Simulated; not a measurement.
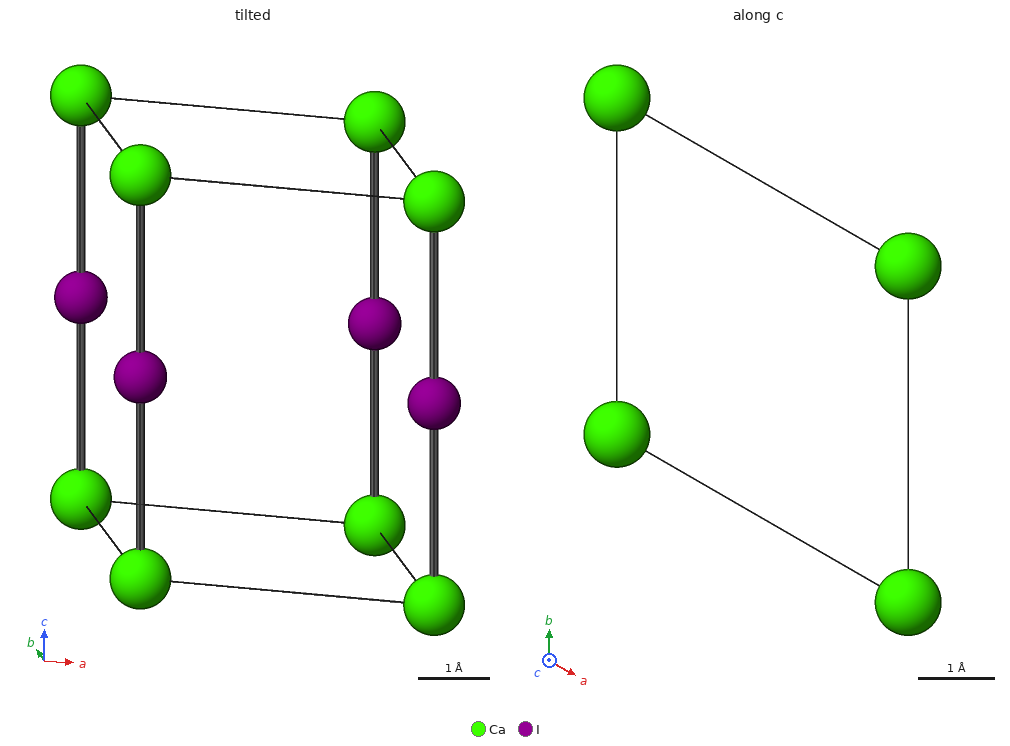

An orthographic ball-and-stick view of the structure, slightly off an axis and along the c axis. The conventional unit cell is drawn as a box. Cell: a = 4.43 Å, b = 4.43 Å, c = 5.96 Å, α = 90.00°, β = 90.00°, γ = 120.00°.

Starting structure: a random cell made by a generator, so it need not be a real form of the compound. Earlier steps of the study may have refined or changed the cell and positions. It was run through an electronic-structure code as a DFT input.

> Notes on the structure:

It has the composition CaI. Its lattice is primitive hexagonal, its space group P6/mmm (No. 191). One cell contains 1 Ca, 1 I, 2 atoms in all. The Ca atoms are each bonded to two I in a linear arrangement at about 3.0 Å. Each I atom has two Ca in a linear arrangement at about 3.0 Å around it. The bonds build CaI chains along [001].

Calculation details: unnamed code, DFT PBE, scalar-relativistic, plane waves, PAW; a 420 eV plane-wave basis, a 15×15×10 k-point grid, Gaussian smearing of 0.1 eV, no spin polarisation.

> Classify it as metallic or gapped, with the value.

A metal: bands cross the Fermi level.

> What net charge does each kind of atom have (Bader)?

Ca +0.80 e; I -0.80 e.

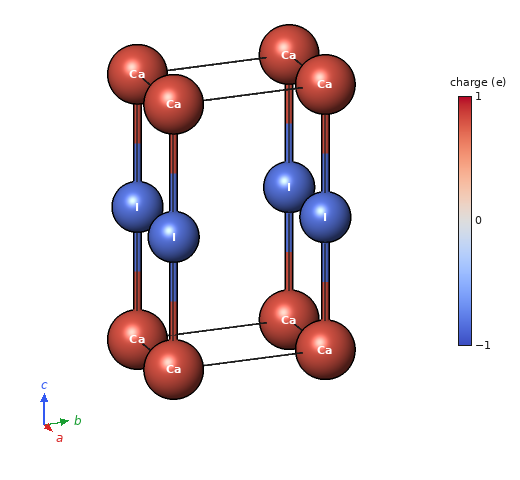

The atoms coloured by those charges. The run's cell of 2 atoms is drawn.

> Has the structure come to rest?

Yes. All forces vanish to within 0.01 eV/Å. The pressure is 0.0 GPa, close to zero.

Time and hardware: the PBE single point behind this (2 atoms in its input) took 37 s on one thread of Intel Xeon Platinum 8375C (Ice Lake), with a peak memory of 0.67 GiB. Command: `dft run input.yaml --threads 1 --pin off --max-ram 2048MiB --backend cpu --events-out ev --progress --plain --runs-dir out`. The host was shared, so the time is rough. The program was a development build.
